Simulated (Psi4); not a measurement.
## Run report: BOF, single-point calculation

- system: BOF, SMILES O=BF
- method: CCSD/def2-SVPD, RHF (Psi4 1.11)

The geometry comes from this level: PBE0-D4/def2-TZVP.

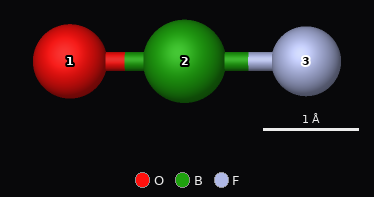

Figure 1. The structure (ball-and-stick view, seen on its broad side; atoms are numbered from 1 in the order of the input). Bond lengths as drawn: B–F 1.28 Å and B–O 1.21 Å.

The input (job.py):
```python
import psi4

psi4.set_memory('1600 MB')
psi4.set_num_threads(1)
psi4.set_output_file('psi4.out', False)

geom = psi4.geometry("""
0 1
O      0.983100    -0.565100     0.479900
B      0.020300    -0.011600     0.009900
F     -1.003400     0.576800    -0.489800
units angstrom
symmetry c1
""")

psi4.set_options({
    'basis': 'def2-SVPD',
    'scf_type': 'pk',
    'num_frozen_docc': 3,
    'guess': 'gwh',
})

result, w = psi4.energy('ccsd', return_wfn=True)
print(f'total energy {result:.8f} hartree = {result * 27.211386:.5f} eV')
for k, v in sorted(psi4.core.scalar_variables().items()):
    print(f'{k:45s} {v:18.10f}')
```

Launch command:
```bash
python job.py
```

Output:
```
Psi4 1.11 release

   => Loading Basis Set <=

    Name: DEF2-SVPD
    Role: ORBITAL
    Keyword: BASIS

         ---------------------------------------------------------
                                   SCF
                              RHF Reference
                        1 Threads,   1525 MiB Core
         ---------------------------------------------------------

  ==> Geometry <==

    Molecular point group: c1
    Full point group: C1

    Geometry (in Angstrom), charge = 0, multiplicity = 1:

       Center              X                  Y                   Z               Mass
    ------------   -----------------  -----------------  -----------------  -----------------
         O            0.000039578204    -0.000002129616     1.316131406534    15.994914619570
         B            0.000039578204    -0.000002129616     0.110210144594    11.009305360000
         F           -0.000056256230     0.000003027024    -1.171927262547    18.998403162730

  Running in c1 symmetry.

  Rotational constants: A = 933332776.82039  B =      0.31257  C =      0.31257 [cm^-1]
  Rotational constants: A = 27980612729495.05859  B =   9370.53045  C =   9370.53045 [MHz]
  Nuclear repulsion =   51.438950129702292

  Charge       = 0
  Multiplicity = 1
  Electrons    = 22
  Nalpha       = 11
  Nbeta        = 11

  ==> Algorithm <==

  SCF Algorithm Type is PK.
  DIIS enabled.
  MOM disabled.
  Fractional occupation disabled.
  Guess Type is GWH.
  Energy threshold   = 1.00e-08
  Density threshold  = 1.00e-08
  Integral threshold = 1.00e-12

  ==> Primary Basis <==

  Basis Set: DEF2-SVPD
    Blend: DEF2-SVPD
    Number of shells: 26
    Number of basis functions: 66
    Number of Cartesian functions: 72
    Spherical Harmonics?: true
    Max angular momentum: 2

  ==> Integral Setup <==

  Using in-core PK algorithm.
   Calculation information:
      Number of atoms:                   3
      Number of AO shells:              26
      Number of primitives:             44
      Number of atomic orbitals:        72
      Number of basis functions:        66

      Integral cutoff                 1.00e-12
      Number of threads:                 1

  Performing in-core PK
  Using 4890732 doubles for integral storage.
  We computed 61275 shell quartets total.
  Whereas there are 61776 unique shell quartets.

  ==> DiskJK: Disk-Based J/K Matrices <==

    J tasked:                  Yes
    K tasked:                  Yes
    wK tasked:                  No
    Memory [MiB]:             1144
    Schwarz Cutoff:          1E-12

  Minimum eigenvalue in the overlap matrix is 4.7525429133E-04.
  Reciprocal condition number of the overlap matrix is 8.4307787049E-05.
    Using symmetric orthogonalization.

  ==> Pre-Iterations <==

  SCF Guess: Generalized Wolfsberg-Helmholtz applied to core Hamiltonian.

   -------------------------------------------------------
    Irrep   Nso     Nmo     Nalpha   Nbeta   Ndocc  Nsocc
   -------------------------------------------------------
     A         66      66      11      11      11       0
   -------------------------------------------------------
    Total      66      66      11      11      11       0
   -------------------------------------------------------

  ==> Iterations <==

                        Total Energy        Delta E     RMS |[F,P]|

   @RHF iter   1:  -197.21510541332157   -1.97215e+02   5.01708e-02 DIIS/ADIIS
   @RHF iter   2:  -198.75841177594393   -1.54331e+00   1.06853e-02 DIIS/ADIIS
   @RHF iter   3:  -198.86517190480836   -1.06760e-01   6.21346e-03 DIIS/ADIIS
   @RHF iter   4:  -198.92554875334727   -6.03768e-02   9.56049e-04 DIIS/ADIIS
   @RHF iter   5:  -198.92791025449009   -2.36150e-03   4.11200e-04 DIIS/ADIIS
   @RHF iter   6:  -198.92827604496844   -3.65790e-04   6.79396e-05 DIIS
   @RHF iter   7:  -198.92830385450932   -2.78095e-05   1.80604e-05 DIIS
   @RHF iter   8:  -198.92830489972229   -1.04521e-06   2.41596e-06 DIIS
   @RHF iter   9:  -198.92830493295480   -3.32325e-08   4.29780e-07 DIIS
   @RHF iter  10:  -198.92830493380987   -8.55067e-10   7.84231e-08 DIIS
   @RHF iter  11:  -198.92830493383715   -2.72848e-11   1.55640e-08 DIIS
   @RHF iter  12:  -198.92830493383843   -1.27898e-12   2.51511e-09 DIIS
  Energy and wave function converged.

  ==> Post-Iterations <==

    Orbital Energies [Eh]
    ---------------------

    Doubly Occupied:

       1A    -26.394775     2A    -20.568013     3A     -7.737618
       4A     -1.689615     5A     -1.326290     6A     -0.860968
       7A     -0.773737     8A     -0.773737     9A     -0.638603
      10A     -0.530588    11A     -0.530588

    Virtual:

      12A      0.042314    13A      0.146780    14A      0.148307
      15A      0.148307    16A      0.182844    17A      0.206936
      18A      0.212921    19A      0.212921    20A      0.215286
      21A      0.215286    22A      0.258187    23A      0.258187
      24A      0.322966    25A      0.416805    26A      0.416805
      27A      0.445855    28A      0.512421    29A      0.520753
      30A      0.520753    31A      0.620032    32A      0.647528
      33A      0.647528    34A      0.681072    35A      0.727108
      36A      0.727108    37A      0.812405    38A      0.812405
      39A      0.860056    40A      1.053666    41A      1.053666
      42A      1.062873    43A      1.325094    44A      1.419425
      45A      1.419425    46A      1.508270    47A      1.508270
      48A      1.691243    49A      1.721117    50A      1.721117
      51A      1.784999    52A      1.858405    53A      1.858405
      54A      2.043458    55A      2.238152    56A      2.756812
      57A      3.197554    58A      3.197554    59A      3.405189
      60A      3.405189    61A      3.618876    62A      3.618876
      63A      3.988641    64A      3.988641    65A      4.138683
      66A      4.572020

    Final Occupation by Irrep:
              A
    DOCC [    11 ]
    NA   [    11 ]
    NB   [    11 ]

  @RHF Final Energy:  -198.92830493383843

   => Energetics <=

    Nuclear Repulsion Energy =             51.4389501297022917
    One-Electron Energy =                -377.0854480340339023
    Two-Electron Energy =                 126.7181929704931918
    Total Energy =                       -198.9283049338384330

Computation Completed

Properties will be evaluated at   0.000000,   0.000000,   0.000000 [a0]

Properties computed using the SCF density matrix

 Multipole Moments:

 ------------------------------------------------------------------------------------
     Multipole            Electronic (a.u.)      Nuclear  (a.u.)        Total (a.u.)
 ------------------------------------------------------------------------------------

 L = 1.  Multiply by 2.5417464519 to convert [e a0] to [Debye]
 Dipole X            :          0.0000360            0.0000155            0.0000515
 Dipole Y            :         -0.0000019           -0.0000008           -0.0000028
 Dipole Z            :         -1.9669414            1.0067641           -0.9601773
 Magnitude           :                                                    0.9601773

 ------------------------------------------------------------------------------------

	total time  =          1 seconds =       0.02 minutes
 MINTS: Wrapper to libmints.

   Calculation information:
      Number of threads:                 1
      Number of atoms:                   3
      Number of AO shells:              26
      Number of SO shells:              26
      Number of primitives:             44
      Number of atomic orbitals:        72
      Number of basis functions:        66

      Number of irreps:                  1
      Integral cutoff                 1.00e-12
      Number of functions per irrep: [  66 ]

 OEINTS: Overlap, kinetic, potential, dipole, and quadrupole integrals
         stored in file 35.

      Computing two-electron integrals...done
      Computed 1631081 non-zero two-electron integrals.
        Stored in file 33.

	Wfn Parameters:
	--------------------
	Wavefunction         = CCSD
	Number of irreps     = 1
	Number of MOs        = 66
	Number of active MOs = 63
	AO-Basis             = NONE
	Semicanonical        = false
	Reference            = RHF
	Print Level          = 1

	IRREP	# MOs	# FZDC	# DOCC	# SOCC	# VIRT	# FZVR
	-----	-----	------	------	------	------	------
	 A	   66	    3	    8	    0	    55	    0
	Transforming integrals...
	IWL integrals will be deleted.
	(OO|OO)...
	Presorting SO-basis two-electron integrals.
	Sorting File: SO Ints (nn|nn) nbuckets = 1
	Constructing frozen core operators
	Starting first half-transformation.
	Sorting half-transformed integrals.
	First half integral transformation complete.
	Starting second half-transformation.
	Two-electron integral transformation complete.
	(OO|OV)...
	Starting second half-transformation.
	Two-electron integral transformation complete.
	(OO|VV)...
	Starting second half-transformation.
	Two-electron integral transformation complete.
	(OV|OO)...
	Starting first half-transformation.
	Sorting half-transformed integrals.
	First half integral transformation complete.
	Starting second half-transformation.
	Two-electron integral transformation complete.
	(OV|OV)...
	Starting second half-transformation.
	Two-electron integral transformation complete.
	(OV|VV)...
	Starting second half-transformation.
	Two-electron integral transformation complete.
	(VV|OO)...
	Starting first half-transformation.
	Sorting half-transformed integrals.
	First half integral transformation complete.
	Starting second half-transformation.
	Two-electron integral transformation complete.
	(VV|OV)...
	Starting second half-transformation.
	Two-electron integral transformation complete.
	(VV|VV)...
	Starting second half-transformation.
	Two-electron integral transformation complete.
	Frozen core energy     =   -182.44524595392079

	Size of irrep 0 of <ab|cd> integrals:      9.151 (MW) /     73.205 (MB)
	Total:                                     9.151 (MW) /     73.205 (MB)

	Size of irrep 0 of <ia|bc> integrals:      1.331 (MW) /     10.648 (MB)
	Total:                                     1.331 (MW) /     10.648 (MB)

	Size of irrep 0 of tijab amplitudes:       0.194 (MW) /      1.549 (MB)
	Total:                                     0.194 (MW) /      1.549 (MB)

	Nuclear Rep. energy          =     51.43895012970229
	SCF energy                   =   -198.92830493383843
	One-electron energy          =   -121.59576688540513
	Two-electron energy          =     53.67375777578528
	Reference energy             =   -198.92830493383832

	total time  =          2 seconds =       0.03 minutes
            **************************
            *                        *
            *        CCENERGY        *
            *                        *
            **************************

    Nuclear Rep. energy (wfn)     =   51.438950129702292
    SCF energy          (wfn)     = -198.928304933838433
    Reference energy    (file100) = -198.928304933838319

    Input parameters:
    -----------------
    Wave function   =     CCSD
    Reference wfn   =     RHF
    Brueckner       =     No
    Memory (Mbytes) =     1600.0
    Maxiter         =     50
    R_Convergence   =     1.0e-07
    E_Convergence   =     1.0e-06
    Restart         =     Yes
    DIIS            =     Yes
    AO Basis        =     NONE
    ABCD            =     NEW
    Cache Level     =     2
    Cache Type      =     LOW
    Print Level     =     1
    Num. of threads =     1
    # Amps to Print =     10
    Print MP2 Amps? =     No
    Analyze T2 Amps =     No
    Print Pair Ener =     No
    Local CC        =     No
    SCS-MP2         =     False
    SCSN-MP2        =     False
    SCS-CCSD        =     False

MP2 correlation energy -0.4610726412054817
                Solving CC Amplitude Equations
                ------------------------------
  Iter             Energy              RMS        T1Diag      D1Diag    New D1Diag    D2Diag
  ----     ---------------------    ---------   ----------  ----------  ----------   --------
     0        -0.461072641205482    0.000e+00    0.000000    0.000000    0.000000    0.135010
     1        -0.447169085811462    7.248e-02    0.015363    0.037589    0.037589    0.129583
     2        -0.458877830679053    2.702e-02    0.014392    0.035170    0.035170    0.138030
     3        -0.462460142597931    1.094e-02    0.017246    0.042557    0.042557    0.142257
     4        -0.462244912390103    2.025e-03    0.017553    0.043392    0.043392    0.142891
     5        -0.462226874376617    7.402e-04    0.017626    0.043643    0.043643    0.143093
     6        -0.462247259842709    1.994e-04    0.017650    0.043730    0.043730    0.143170
     7        -0.462245834231277    5.727e-05    0.017648    0.043733    0.043733    0.143173
     8        -0.462244742203878    1.468e-05    0.017648    0.043734    0.043734    0.143174
     9        -0.462245157325160    5.128e-06    0.017648    0.043735    0.043735    0.143175
    10        -0.462244891548822    1.752e-06    0.017648    0.043735    0.043735    0.143175
    11        -0.462244894910876    5.037e-07    0.017648    0.043735    0.043735    0.143175
    12        -0.462244870955877    1.846e-07    0.017648    0.043735    0.043735    0.143175
    13        -0.462244867127833    4.786e-08    0.017648    0.043735    0.043735    0.143175

    Iterations converged.

    Largest TIA Amplitudes:
              4   6        -0.0231523978
              3   7        -0.0231523848
              6   6         0.0220207670
              7   7        -0.0220207514
              4   2        -0.0165142189
              3   3        -0.0165141955
              7  11        -0.0140989943
              6  10         0.0140989940
              6   2         0.0140414265
              7   3        -0.0140414046

    Largest TIjAb Amplitudes:
      6   6   6   6        -0.0257489522
      7   7   7   7        -0.0257489198
      6   6   2   2        -0.0188780610
      7   7   3   3        -0.0188780103
      6   6   2   6        -0.0186005524
      6   6   6   2        -0.0186005524
      7   7   3   7        -0.0186005149
      7   7   7   3        -0.0186005149
      6   7   6   7         0.0185170365
      7   6   7   6         0.0185170365

    SCF energy       (wfn)                    = -198.928304933838433
    Reference energy (file100)                = -198.928304933838319

    Opposite-spin MP2 correlation energy      =   -0.333514936805483
    Same-spin MP2 correlation energy          =   -0.127557704399998
    Singles MP2 correlation energy            =   -0.000000000000000
    MP2 correlation energy                    =   -0.461072641205482
      * MP2 total energy                      = -199.389377575043795

    Opposite-spin CCSD correlation energy     =   -0.352106033289808
    Same-spin CCSD correlation energy         =   -0.110138833838026
    Singles CCSD correlation energy           =    0.000000000000000
    CCSD correlation energy                   =   -0.462244867127833
      * CCSD total energy                     = -199.390549800966141
```

Standard output:
```
total energy -199.39054980 hartree = -5425.69322 eV
CC D1 DIAGNOSTIC                                    0.0437349241
CC D2 DIAGNOSTIC                                    0.1431746721
CC NEW D1 DIAGNOSTIC                                0.0437349241
CC T1 DIAGNOSTIC                                    0.0176482364
CCSD CORRELATION ENERGY                            -0.4622448671
CCSD DOUBLES ENERGY                                -0.4622448671
CCSD ITERATIONS                                    13.0000000000
CCSD OPPOSITE-SPIN CORRELATION ENERGY              -0.3521060333
CCSD SAME-SPIN CORRELATION ENERGY                  -0.1101388338
CCSD SINGLES ENERGY                                 0.0000000000
CCSD TOTAL ENERGY                                -199.3905498010
CURRENT CORRELATION ENERGY                         -0.4622448671
CURRENT ENERGY                                   -199.3905498010
CURRENT REFERENCE ENERGY                         -198.9283049338
DD SOLVATION ENERGY                                 0.0000000000
HF KINETIC ENERGY                                 198.4101454483
HF POTENTIAL ENERGY                              -397.3384503821
HF TOTAL ENERGY                                  -198.9283049338
HF VIRIAL RATIO                                     2.0026115574
MP2 CORRELATION ENERGY                             -0.4610726412
MP2 DOUBLES ENERGY                                 -0.4610726412
MP2 OPPOSITE-SPIN CORRELATION ENERGY               -0.3335149368
MP2 SAME-SPIN CORRELATION ENERGY                   -0.1275577044
MP2 SINGLES ENERGY                                 -0.0000000000
MP2 TOTAL ENERGY                                 -199.3893775750
NUCLEAR REPULSION ENERGY                           51.4389501297
ONE-ELECTRON ENERGY                              -377.0854480340
PCM POLARIZATION ENERGY                             0.0000000000
PE ENERGY                                           0.0000000000
SCF ITERATION ENERGY                             -198.9283049338
SCF ITERATIONS                                     12.0000000000
SCF TOTAL ENERGY                                 -198.9283049338
TWO-ELECTRON ENERGY                               126.7181929705
```

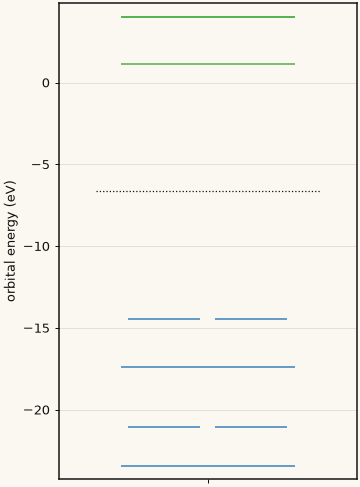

Figure 2. Orbital energies near the frontier (SCF reference); the dotted line parts filled from empty levels, and levels within 0.02 eV of each other stand side by side. Highest filled −14.44 eV, lowest empty 1.15 eV, 15.59 eV apart.

Key numbers:

| quantity | value |
| --- | --- |
| outcome | converged |
| total energy | −199.390550 hartree |
| SCF energy | −198.928305 hartree |
| MP2 energy | −199.389378 hartree |
| CCSD energy | −199.390550 hartree |
| correlation energy | −0.462245 hartree |
| basis functions | 66 |
| T1 diagnostic | 0.018 |
| HOMO of the SCF reference | −14.44 eV |
| LUMO of the SCF reference | 1.15 eV |
| hardware | 1 thread of Intel Xeon @ 2.50GHz (Skylake/Cascade Lake), 64 GiB of memory available, shared host |
| wall time | 7.2 s |
| peak memory | 0.34 GiB |
